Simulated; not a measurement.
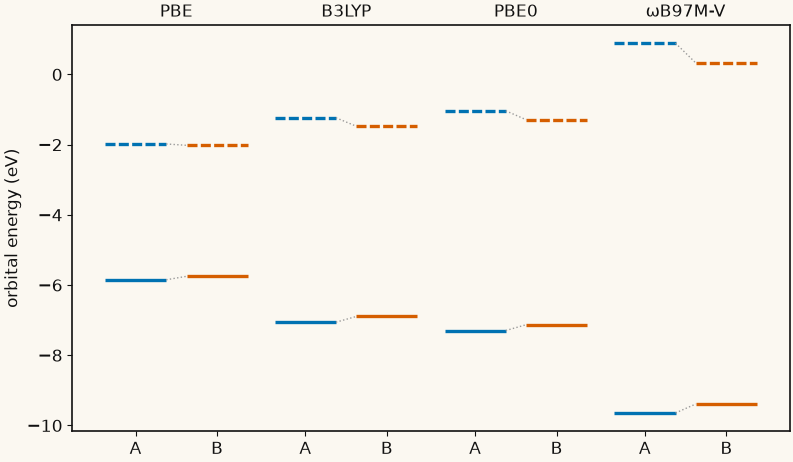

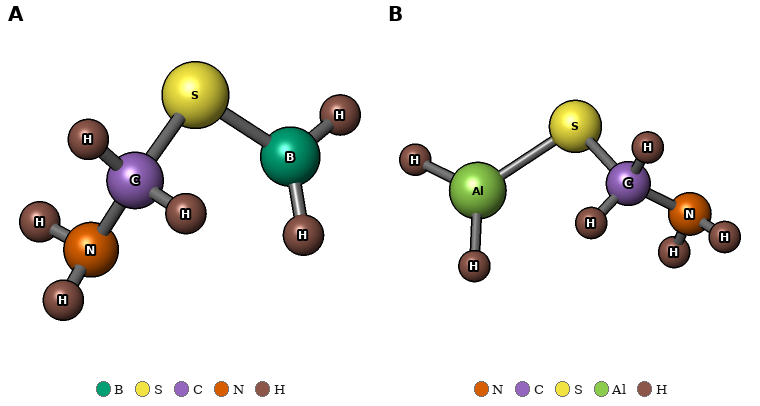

One change: A, CH₆BNS (SMILES BSCN), becomes B, CH₆AlNS (SMILES NC[S][AlH2]). BH₂ on S is replaced by AlH₂. HOMO (solid) and LUMO (dashed) computed in def2-TZVPP at PBE0-D4/def2-TZVP geometries, both minima by their frequencies, gas phase. Empty levels above zero depend strongly on the basis.

**What does the change do to HOMO and LUMO?**

PBE: the HOMO rises by 0.10 eV, the LUMO falls by 0.04 eV, and the separation goes from 3.87 to 3.73 eV. B3LYP: the HOMO rises by 0.16 eV, the LUMO falls by 0.24 eV, and the separation goes from 5.82 to 5.42 eV. PBE0: the HOMO rises by 0.17 eV, the LUMO falls by 0.25 eV, and the separation goes from 6.26 to 5.84 eV. ωB97M-V: the HOMO rises by 0.26 eV, the LUMO falls by 0.57 eV, and the separation goes from 10.53 to 9.71 eV.

**Do the functionals agree on the effect?**

They agree on the direction for both levels; the HOMO shift lies between 0.10 and 0.26 eV and the LUMO shift between −0.57 and −0.04 eV, while the separations themselves differ by up to 6.7 eV between functionals.

Note: one conformer of each flexible molecule.
